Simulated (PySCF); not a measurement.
## Electronic structure of C$_{3}$H$_{13}$NSi$_{2}$ (SMILES C[Si](C)(N)C[SiH3]) in real space

```yaml
atoms:
  - { symbol: C, position_ang: [-1.4329, 0.2922, -1.1412] }
  - { symbol: Si, position_ang: [-0.5472, 0.2705, 0.5530] }
  - { symbol: C, position_ang: [-0.7954, -1.4271, 1.3703] }
  - { symbol: N, position_ang: [-1.1411, 1.4318, 1.6987] }
  - { symbol: C, position_ang: [1.2968, 0.6862, 0.3046] }
  - { symbol: Si, position_ang: [2.2719, -0.4974, -0.8068] }
  - { symbol: H, position_ang: [-2.5045, 0.1491, -1.0329] }
  - { symbol: H, position_ang: [-1.0635, -0.4932, -1.7929] }
  - { symbol: H, position_ang: [-1.2816, 1.2378, -1.6546] }
  - { symbol: H, position_ang: [-0.2466, -1.4964, 2.3033] }
  - { symbol: H, position_ang: [-0.4510, -2.2271, 0.7238] }
  - { symbol: H, position_ang: [-1.8416, -1.6129, 1.5916] }
  - { symbol: H, position_ang: [-2.0523, 1.2911, 2.1041] }
  - { symbol: H, position_ang: [-1.0009, 2.4121, 1.5150] }
  - { symbol: H, position_ang: [1.3761, 1.6919, -0.1083] }
  - { symbol: H, position_ang: [1.7767, 0.7266, 1.2817] }
  - { symbol: H, position_ang: [1.7229, -0.4992, -2.1664] }
  - { symbol: H, position_ang: [2.2312, -1.8602, -0.2700] }
  - { symbol: H, position_ang: [3.6734, -0.0666, -0.8797] }
```

Geometry: GFN2-xTB.

These are results of PBE0/pcSseg-1, SCF density, gas phase, non-relativistic in PySCF 2.14.0, not measurements.

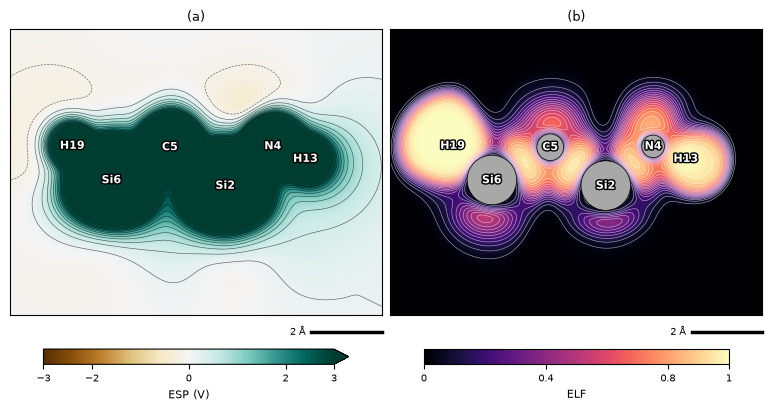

Figure 1. (a) electrostatic potential; (b) ELF on the plane of atoms N4, Si2 and C5. Grey discs cover the atomic cores in the ELF map.

Question: Describe what can be read from this map.

Answer:
- The plane passes through Si, N, C and H nuclei.
- Si–N (1.74 Å): the ELF peaks at about 0.90 between the atoms (a polar covalent bond).
- C–Si (1.89 Å): the ELF peaks at about 0.95 between the atoms (localised, covalent bonding).
- N–H (1.01 Å): the ELF climbs to about 1 towards the hydrogen, as it does in any bond to H (a covalent bond by its length).
- Si–H (1.47 Å): the ELF climbs to about 1 towards the hydrogen.
- In this plane, outside the dense part of the molecule, the potential is most negative (−0.4 V) near H14, which lies off the plane.

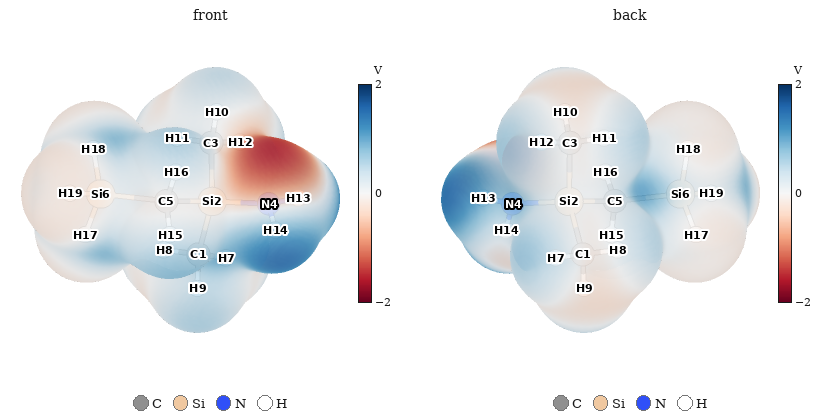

Figure 2. The electrostatic potential painted on the density surface at 0.002 e/bohr³, seen from the front and from behind; red is negative and blue positive.

Question: Which sites attract a positive test charge, and which a negative one?

Answer: A positive charge is drawn to the negative regions and a negative charge to the positive ones. The most negative region (about −1.5 V) lies over N4, the most positive (about +1.5 V) over H13 and H14. N4 is a likely acceptor of a hydrogen bond.

Time and hardware: the PBE0/pcSseg-1 NMR shielding run behind this (19 atoms in its input) needed 38 s of wall time on one thread of Arm Neoverse V1, with a peak memory of 0.83 GiB. The host was shared, so the time is rough.
